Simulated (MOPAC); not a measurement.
## Run report: SnHSCl2 (charge +1), single-point calculation

SnHSCl2, charge +1, computed with PM6, closed shell (MOPAC 23.2.5).

The geometry was optimised with PM6.

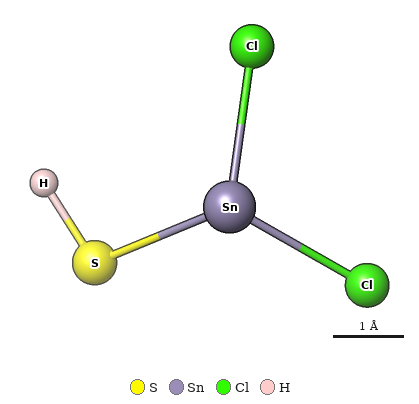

Fig. 1: The structure (ball-and-stick view, seen at a tilt). Sticks mark near contacts.

Input (input.mop)
```
DISP CHARGE=1 1SCF PM6 AUX(PRECISION=6) THREADS=1
Cl2HSSn charge 1

S     -0.019550 1     1.810588 1     0.372542 1
Sn     0.592331 1    -0.430523 1    -0.323452 1
Cl     1.780024 1    -1.631627 1     1.283199 1
Cl    -1.252655 1    -1.681327 1    -1.036981 1
H     -1.136348 1     1.963918 1    -0.380890 1
```

Run on 1 thread of Intel Xeon @ 2.50GHz (Skylake/Cascade Lake), 64 GiB of memory available, shared host.

Launched with:
```bash
mopac input.mop
```

Log
```
MOPAC v23.2.5
PM6 CALCULATION RESULTS

 *  PM6        - The PM6 Hamiltonian to be used
 *
 *
 *
 *                 CHARGE ON SYSTEM = +1
 *
 *
 *
 *  1SCF       - DO 1 SCF AND THEN STOP
 *  THREADS=1  - MULTI-THREADING NOT USED
 *  AUX        - OUTPUT AUXILIARY INFORMATION
 *  DISP       - PRINT DISPERSION AND HYDROGEN BOND ENERGIES
DISP CHARGE=1 1SCF PM6 AUX(PRECISION=6) THREADS=1
 Cl2HSSn charge 1

   ATOM   CHEMICAL          X               Y               Z
  NUMBER   SYMBOL      (ANGSTROMS)     (ANGSTROMS)     (ANGSTROMS)

     1       S         -0.01955000  *   1.81058800  *   0.37254200  *
     2      Sn          0.59233100  *  -0.43052300  *  -0.32345200  *
     3      Cl          1.78002400  *  -1.63162700  *   1.28319900  *
     4      Cl         -1.25265500  *  -1.68132700  *  -1.03698100  *
     5       H         -1.13634800  *   1.96391800  *  -0.38089000  *

          CARTESIAN COORDINATES

    NO.       ATOM           X           Y           Z

     1         S         -0.0196      1.8106      0.3725
     2        Sn          0.5923     -0.4305     -0.3235
     3        Cl          1.7800     -1.6316      1.2832
     4        Cl         -1.2527     -1.6813     -1.0370
     5         H         -1.1363      1.9639     -0.3809

           Empirical Formula: H S Sn Cl2  =     5 atoms

      MOLECULAR POINT GROUP   :   C1

      RHF CALCULATION, NO. OF DOUBLY OCCUPIED LEVELS = 12

 -------------------------------------------------------------------------------
 DISP CHARGE=1 1SCF PM6 AUX(PRECISION=6) THREADS=1
 Cl2HSSn charge 1

     1SCF WAS SPECIFIED, SO BFGS WAS NOT USED
     SCF FIELD WAS ACHIEVED

                              PM6 CALCULATION

          FINAL HEAT OF FORMATION =        149.12000 KCAL/MOL =     623.91809 KJ/MOL

          TOTAL ENERGY            =     -17628.99461 KCAL/MOL = ELECTRONIC ENERGY + CORE-CORE REPULSION
          ENERGY OF ATOMS         =      17778.11461 KCAL/MOL
                              SUM =        149.12000 KCAL/MOL
          DISPERSION ENERGY       =          0.00000 KCAL/MOL
                              SUM =        149.12000 KCAL/MOL = FINAL HEAT OF FORMATION

          TOTAL ENERGY            =       -764.46556 EV
          ELECTRONIC ENERGY       =      -1755.79979 EV
          CORE-CORE REPULSION     =        991.33423 EV
          COSMO AREA              =        145.96 SQUARE ANGSTROMS
          COSMO VOLUME            =        141.40 CUBIC ANGSTROMS

          IONIZATION POTENTIAL    =         14.959861 EV
          HOMO LUMO ENERGIES (EV) =        -14.960 -8.413
          NO. OF FILLED LEVELS    =         12
          MOLECULAR WEIGHT        =        222.6639         POINT GROUP:  C1

          MOLECULAR DIMENSIONS (Angstroms)

            Atom       Atom       Distance
            H     5   Cl     3     4.91959
           Cl     4    S     1     3.72740
           Sn     2    H     5     0.71096

          SCF CALCULATIONS        =          1

          WALL-CLOCK TIME         =      0.016 SECONDS
          COMPUTATION TIME        =      0.014 SECONDS

   ATOM   CHEMICAL          X               Y               Z
  NUMBER   SYMBOL      (ANGSTROMS)     (ANGSTROMS)     (ANGSTROMS)

     1       S         -0.01955000  *   1.81058800  *   0.37254200  *
     2      Sn          0.59233100  *  -0.43052300  *  -0.32345200  *
     3      Cl          1.78002400  *  -1.63162700  *   1.28319900  *
     4      Cl         -1.25265500  *  -1.68132700  *  -1.03698100  *
     5       H         -1.13634800  *   1.96391800  *  -0.38089000  *

                             CARTESIAN COORDINATES

   1    S       -0.019550000     1.810588000     0.372542000
   2   Sn        0.592331000    -0.430523000    -0.323452000
   3   Cl        1.780024000    -1.631627000     1.283199000
   4   Cl       -1.252655000    -1.681327000    -1.036981000
   5    H       -1.136348000     1.963918000    -0.380890000

           Empirical Formula: H S Sn Cl2  =     5 atoms

      MOLECULAR POINT GROUP   :   C1

                  EIGENVALUES
 -34.09388 -31.23877 -31.10661 -21.63281 -19.02375 -18.24995 -16.81983 -16.71518
 -16.18863 -16.16057 -15.70115 -14.95986  -8.41338  -5.63196  -4.99642  -4.67351
  -4.47472  -3.85479  -3.55116  -3.45705  -3.36887  -1.79491  83.36988  83.67392
  83.74335  84.14379  84.38667  84.52894  84.90516  84.91264  85.47104  85.47987

              NET ATOMIC CHARGES AND DIPOLE CONTRIBUTIONS

  ATOM NO.   TYPE          CHARGE      No. of ELECS.   s-Pop       p-Pop       d-Pop
    1          S          -0.222621        6.2226     1.93817     4.11837     0.16607
    2         Sn           1.462376        2.5376     1.23067     1.30695
    3         Cl          -0.215757        7.2158     1.99799     5.21535     0.00242
    4         Cl          -0.251212        7.2512     1.99808     5.25072     0.00241
    5          H           0.227213        0.7728     0.77279
 DIPOLE           X         Y         Z       TOTAL
 POINT-CHG.     0.726     3.244    -2.774     4.330
 HYBRID         0.125     0.380     0.344     0.527
 SUM            0.851     3.623    -2.430     4.445

          ATOMIC ORBITAL ELECTRON POPULATIONS

     Atom    s        px        py        pz      x^2-y^2     xz        z^2       yz        xy
    1  S   1.93817   1.35795   1.29884   1.46158   0.04869   0.05707   0.02229   0.02303   0.01499
    2 Sn   1.23067   0.41626   0.55751   0.33318
    3 Cl   1.99799   1.82162   1.80519   1.58854   0.00025   0.00068   0.00039   0.00068   0.00041
    4 Cl   1.99808   1.53267   1.80786   1.91019   0.00052   0.00046   0.00030   0.00024   0.00089
    5  H   0.77279

 *                    *
 * JOB ENDED NORMALLY *
 *                    *

 TOTAL JOB TIME:             0.03 SECONDS

 == MOPAC DONE ==
```

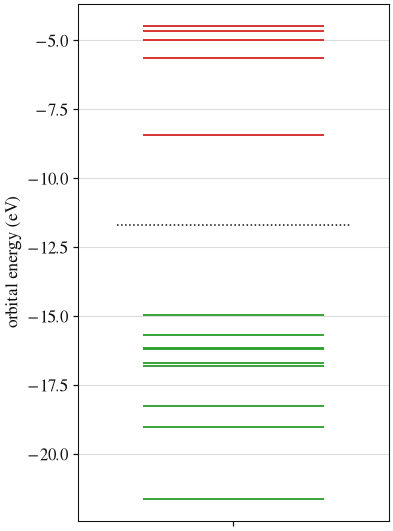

Fig. 2: Orbital energies near the frontier; the dotted line parts filled from empty levels, and levels within 0.02 eV of each other stand side by side. Highest filled −14.96 eV, lowest empty −8.41 eV, 6.55 eV apart.

Key numbers

| quantity | value |
| --- | --- |
| outcome | converged |
| total energy | −28.093591 hartree |
| dispersion energy | 0.000000 hartree |
| heat of formation | 149.12 kcal/mol |
| basis functions | 32 |
| HOMO | −14.96 eV |
| LUMO | −8.41 eV |
| peak memory | 0.071 GiB |

Remarks

MOPAC's energies along a path are heats of formation.
